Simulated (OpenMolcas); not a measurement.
**A workflow on S2F2 (Thio-thionyl fluoride)**

Aim: a single-point energy (UHF/STO-3G), then a single-point energy (CASSCF(2,2)/STO-3G), then a single-point energy (CASPT2(2,2)/STO-3G), then a single-point energy (SC-NEVPT2(2,2)/STO-3G), then the energy (MRCI(2,2)/STO-3G) of S2F2 (Thio-thionyl fluoride). 

The results are computed with OpenMolcas 26.06.

2 further runs of the same task are left out: 2 that didn't finish.

**1. Starting point**

S2F2: 4 atoms, total charge 0, spin state singlet. As SMILES, `FS(F)=S`. The S2–F3 distance was set to 2.007 Å, away from the relaxed value.

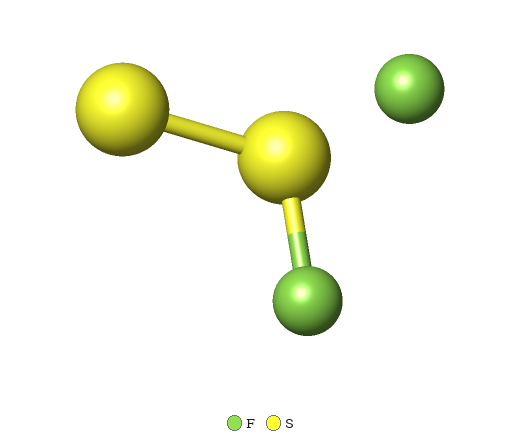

The structure, seen from a chosen angle (fluorine green, sulfur yellow).

**2. The energy at UHF/STO-3G (run 1)**

The input, step1.input:

```
&gateway
baslib = $CurrDir
coord
4
angstrom
F        0.536319       0.659921       1.330796
S       -0.679501       0.233061       0.372476
F        0.313460      -1.382440      -0.286190
S       -0.766121       1.458841      -1.021844
basis = STO-3G
group = NoSym
&seward
&scf
uhf
scramble = 0.25
prorbitals = 1 1
```

The basis set STO-3G is read from a file made from the Basis Set Exchange's data (not shown).

The run is started by

```sh
$ export MOLCAS_MEM=1860
$ pymolcas step1.input > step1.log
```

Standard output:

```text
--- Start Module: gateway ---
[...]
--- Stop Module: gateway /rc=_RC_ALL_IS_WELL_ ---
--- Start Module: seward ---
[...]
      Basis functions           28
--- Stop Module: seward /rc=_RC_ALL_IS_WELL_ ---
--- Start Module: scf ---
[...]
       Convergence after  46 Iterations
[...]
::    Total SCF energy                               -982.2707843347
[...]
      Total spin, S                                     0.5767795668
[...]
      Total electronic charge=   50.000000
      Total            charge=   -0.000000
[...]
      Dipole Moment (debye):
      Origin of the operator (angstrom)=   -0.2950    0.3960   -0.0090
                   X= -5.5582E-01               Y=  3.5920E-01               Z=  9.4817E-02           Total=  6.6855E-01
      Quadrupole Moment (debye*angstrom):
[...]
--- Stop Module: scf /rc=_RC_ALL_IS_WELL_ ---
[...]
```

Wall time 2.5 s (1 thread of Arm Neoverse V1, shared host); peak memory 0.37 GiB.

**3. The energy at CASSCF(2,2)/STO-3G (run 2)**

The input, step2.input:

```
* F2S2 CASSCF
&gateway
baslib = $CurrDir
coord
4
angstrom
F        0.536319       0.659921       1.330796
S       -0.679501       0.233061       0.372476
F        0.313460      -1.382440      -0.286190
S       -0.766121       1.458841      -1.021844
basis = STO-3G
group = NoSym
&seward
&rasscf
fileorb = $CurrDir/step1.UnaOrb
spin = 1
nactel = 2 0 0
inactive = 24
ras2 = 2
orblisting = Nothing
```

The basis set STO-3G is read from a file made from the Basis Set Exchange's data (not shown).

The run is started by

```sh
$ export MOLCAS_MEM=1860
$ pymolcas step2.input > step2.log
```

Standard output:

```text
--- Start Module: gateway ---
[...]
--- Stop Module: gateway /rc=_RC_ALL_IS_WELL_ ---
--- Start Module: seward ---
[...]
      Basis functions           28
--- Stop Module: seward /rc=_RC_ALL_IS_WELL_ ---
--- Start Module: rasscf ---
[...]
      Number of active orbitals                  2
[...]
      Spin quantum number                      0.0
[...]
      Active orbitals                            2
[...]
      Number of CSFs                             3
[...]
      Number of root(s) required                 1
[...]
      Convergence after 17 iterations
[...]
      printout of CI-coefficients larger than  0.05 for root  1
      energy=    -982.287293
      conf/sym  11     Coeff  Weight
             1  20  -0.89364 0.79860
             3  02   0.44878 0.20140
      Natural orbitals and occupation numbers for root  1
      sym 1:   1.597191   0.402809
      ************************************************************************************************************************
      *                                                    Final results                                                     *
[...]
::    RASSCF root number  1 Total energy:   -982.28729312
[...]
      Total electronic charge=   50.000000
      Total            charge=   -0.000000
[...]
      Dipole Moment (debye):
      Origin of the operator (angstrom)=   -0.2950    0.3960   -0.0090
                   X= -4.7899E-01               Y= -1.0565E-01               Z=  5.7975E-01           Total=  7.5941E-01
      Quadrupole Moment (debye*angstrom):
[...]
--- Stop Module: rasscf /rc=_RC_ALL_IS_WELL_ ---
[...]
```

It took 1.9 s on 1 thread of Arm Neoverse V1, shared host; peak memory 0.37 GiB.

**4. The energy at CASPT2(2,2)/STO-3G (run 3)**

The input, step3.inp:

```
&GATEWAY
 BasLib=$CurrDir
 Coord
 4
 angstrom
 F        0.536319       0.659921       1.330796
 S       -0.679501       0.233061       0.372476
 F        0.313460      -1.382440      -0.286190
 S       -0.766121       1.458841      -1.021844
 Basis=STO-3G
 Group=NoSym

&SEWARD

&RASSCF
 FileOrb=$CurrDir/step2.RasOrb
 Spin=1
 Nactel=2 0 0
 Inactive=24
 Ras2=2
 OrbListing=Nothing

&CASPT2
 Imaginary=0.1
 Frozen=12
```

The basis set STO-3G is read from a file made from the Basis Set Exchange's data (not shown).

The run is started by

```sh
$ export MOLCAS_MEM=1860
$ pymolcas step3.inp > step3.log
```

Standard output:

```text
--- Start Module: gateway ---
[...]
--- Stop Module: gateway /rc=_RC_ALL_IS_WELL_ ---
[...]
      Basis functions           28
[...]
--- Start Module: rasscf ---
[...]
      Number of active orbitals                  2
[...]
      Spin quantum number                      0.0
[...]
      Active orbitals                            2
[...]
      Number of CSFs                             3
[...]
      Number of root(s) required                 1
[...]
      Convergence after  4 iterations
[...]
      printout of CI-coefficients larger than  0.05 for root  1
      energy=    -982.287293
      conf/sym  11     Coeff  Weight
             1  20  -0.89364 0.79860
             3  02   0.44878 0.20140
      Natural orbitals and occupation numbers for root  1
      sym 1:   1.597190   0.402810
      ************************************************************************************************************************
      *                                                    Final results                                                     *
[...]
::    RASSCF root number  1 Total energy:   -982.28729312
[...]
      Total electronic charge=   50.000000
      Total            charge=   -0.000000
[...]
      Dipole Moment (debye):
      Origin of the operator (angstrom)=   -0.2950    0.3960   -0.0090
                   X= -4.7899E-01               Y= -1.0571E-01               Z=  5.7993E-01           Total=  7.5956E-01
      Quadrupole Moment (debye*angstrom):
[...]
--- Stop Module: rasscf /rc=_RC_ALL_IS_WELL_ ---
--- Start Module: caspt2 ---
[...]
 ###    WARNING: User changed nr of frozen orbitals.                         ###
 ###############################################################################
[...]
      E2 (Variational):          -0.0686055943
      Total energy:            -982.3558987160
[...]
      Reference weight:           0.95762
[...]
::    CASPT2 Root  1     Total energy:   -982.35589872
[...]
--- Stop Module: caspt2 /rc=_RC_ALL_IS_WELL_ ---
[...]
```

It took 1.7 s on 1 thread of Arm Neoverse V1, shared host; peak memory 0.37 GiB.

**5. The energy at SC-NEVPT2(2,2)/STO-3G (run 4)**

The input, step4.inp:

```
>>> EXPORT MOLCAS_PRINT=2

&GATEWAY
  BasLib=$CurrDir
  Coord
  4
  angstrom
  F        0.536319       0.659921       1.330796
  S       -0.679501       0.233061       0.372476
  F        0.313460      -1.382440      -0.286190
  S       -0.766121       1.458841      -1.021844
  Basis=STO-3G
  Group=NoSym

&SEWARD

&RASSCF
  FileOrb=$CurrDir/step2.RasOrb
  Spin=1
  Nactel=2 0 0
  Inactive=24
  Ras2=2
  OrbListing=Nothing

&CASPT2
  SC-NEVPT2
  Frozen=12
```

The basis set STO-3G is read from a file made from the Basis Set Exchange's data (not shown).

The run is started by

```sh
$ export MOLCAS_MEM=1860
$ pymolcas step4.inp > step4.log
```

Standard output:

```text
--- Start Module: gateway ---
[...]
--- Stop Module: gateway /rc=_RC_ALL_IS_WELL_ ---
[...]
      Basis functions           28
[...]
--- Start Module: rasscf ---
[...]
      Number of active orbitals                  2
[...]
      Spin quantum number                      0.0
[...]
      Active orbitals                            2
[...]
      Number of CSFs                             3
[...]
      Number of root(s) required                 1
[...]
      Convergence after  4 iterations
[...]
      printout of CI-coefficients larger than  0.05 for root  1
      energy=    -982.287293
      conf/sym  11     Coeff  Weight
             1  20  -0.89364 0.79860
             3  02   0.44878 0.20140
      Natural orbitals and occupation numbers for root  1
      sym 1:   1.597190   0.402810
      ************************************************************************************************************************
      *                                                    Final results                                                     *
[...]
::    RASSCF root number  1 Total energy:   -982.28729312
[...]
      Total electronic charge=   50.000000
      Total            charge=   -0.000000
[...]
      Dipole Moment (debye):
      Origin of the operator (angstrom)=   -0.2950    0.3960   -0.0090
                   X= -4.7899E-01               Y= -1.0571E-01               Z=  5.7993E-01           Total=  7.5956E-01
      Quadrupole Moment (debye*angstrom):
[...]
--- Stop Module: rasscf /rc=_RC_ALL_IS_WELL_ ---
--- Start Module: caspt2 ---
[...]
 ###    WARNING: User changed nr of frozen orbitals.                         ###
 ###############################################################################
[...]
      E2 (Variational):          -0.0646632990
[...]
      E2 (Variational):          -0.0645961642
      Total energy:            -982.3518892859
[...]
      Reference weight:           0.96326
[...]
::    SC-NEVPT2 Root  1     Total energy:   -982.35188929
[...]
--- Stop Module: caspt2 /rc=_RC_ALL_IS_WELL_ ---
[...]
```

Wall time 1.7 s (1 thread of Arm Neoverse V1, shared host); peak memory 0.37 GiB.

**6. A single-point energy at MRCI(2,2)/STO-3G (run 5)**

The input, step5.input:

```
&GATEWAY
BasLib = $CurrDir
Coord
4
angstrom
F        0.536319       0.659921       1.330796
S       -0.679501       0.233061       0.372476
F        0.313460      -1.382440      -0.286190
S       -0.766121       1.458841      -1.021844
Basis = STO-3G
Group = NoSym
&SEWARD
&RASSCF
FileOrb = $CurrDir/step2.RasOrb
Spin = 1
Nactel = 2 0 0
Inactive = 24
Ras2 = 2
OrbListing = Nothing
&MOTRA
LumOrb
Frozen = 12
&GUGA
Electrons = 26
Spin = 1
Inactive = 12
Active = 2
CIAll = 1
&MRCI
SDCI
```

The basis set STO-3G is read from a file made from the Basis Set Exchange's data (not shown).

The run is started by

```sh
$ export MOLCAS_MEM=1860
$ pymolcas step5.input > step5.log
```

Standard output:

```text
--- Start Module: gateway ---
[...]
--- Stop Module: gateway /rc=_RC_ALL_IS_WELL_ ---
[...]
      Basis functions           28
[...]
      Number of active orbitals                  2
[...]
      Spin quantum number                      0.0
[...]
      Active orbitals                            2
[...]
      Number of CSFs                             3
[...]
      Number of root(s) required                 1
[...]
      Convergence after  4 iterations
[...]
      printout of CI-coefficients larger than  0.05 for root  1
      energy=    -982.287293
      conf/sym  11     Coeff  Weight
             1  20  -0.89364 0.79860
             3  02   0.44878 0.20140
      Natural orbitals and occupation numbers for root  1
      sym 1:   1.597190   0.402810
      ************************************************************************************************************************
      *                                                    Final results                                                     *
[...]
::    RASSCF root number  1 Total energy:   -982.28729312
[...]
      Dipole Moment (debye):
      Origin of the operator (angstrom)=   -0.2950    0.3960   -0.0090
                   X= -4.7899E-01               Y= -1.0571E-01               Z=  5.7993E-01           Total=  7.5956E-01
      Quadrupole Moment (debye*angstrom):
[...]
      *** WARNING: Default frozen orbitals is overwritten by user input.
      *** Default values:  12
[...]
--- Start Module: guga ---
[...]
--- Stop Module: guga /rc=_RC_ALL_IS_WELL_ ---
--- Start Module: mrci ---
[...]
       (But an ACPF correction will be computed)
       USE THE DEFAULT ACPF G-VALUE GFAC=   7.6923076923076927E-002
[...]
                      CI ENERGY:  -982.37365936
[...]
                ACPF CORRECTION:    -0.00707461
[...]
      Total electronic charge=   50.000000
      Total            charge=   -0.000000
[...]
     ACPF CORRECTION:     -0.00707461
[...]
  CI State   1     Total energy:   -982.37365936     QDav:     -0.00771683     QACPF:     -0.00707461
[...]
--- Stop Module: mrci /rc=_RC_ALL_IS_WELL_ ---
[...]
```

Wall time 2.3 s (1 thread of Arm Neoverse V1, shared host); peak memory 0.37 GiB.

**7. What came out**

| quantity | value |
| --- | --- |
| run 1, UHF/STO-3G: total energy | -982.27078 Eh |
| run 1, UHF/STO-3G: dipole moment | 0.67 D |
| run 1, UHF/STO-3G: HOMO energy | -7.00 eV |
| run 1, UHF/STO-3G: LUMO energy | 5.16 eV |
| run 1, UHF/STO-3G: HOMO–LUMO gap | 12.16 eV |
| run 1, UHF/STO-3G: ⟨S²⟩ | 0.909 |
| run 2, CASSCF(2,2)/STO-3G: total energy | -982.28729 Eh |
| run 2, CASSCF(2,2)/STO-3G: dipole moment (CASSCF density) | 0.76 D |
| run 3, CASPT2(2,2)/STO-3G: total energy | -982.35590 Eh |
| run 3, CASPT2(2,2)/STO-3G: dipole moment (CASSCF density) | 0.76 D |
| run 4, SC-NEVPT2(2,2)/STO-3G: total energy | -982.35189 Eh |
| run 4, SC-NEVPT2(2,2)/STO-3G: dipole moment (CASSCF density) | 0.76 D |
| run 5, MRCI(2,2)/STO-3G: total energy | -982.37366 Eh |
| run 5, MRCI(2,2)/STO-3G: dipole moment (CASSCF density) | 0.76 D |

**Reading.** ⟨S²⟩ (run 1, UHF/STO-3G) is 0.91 where a pure singlet has 0.00: the reference is spin-contaminated. Mulliken charges (run 1, UHF/STO-3G) run from -0.20 on F1 to +0.30 on S2. Mulliken charges (run 5, MRCI(2,2)/STO-3G) of the CASSCF density run from -0.19 on F1 to +0.36 on S2.
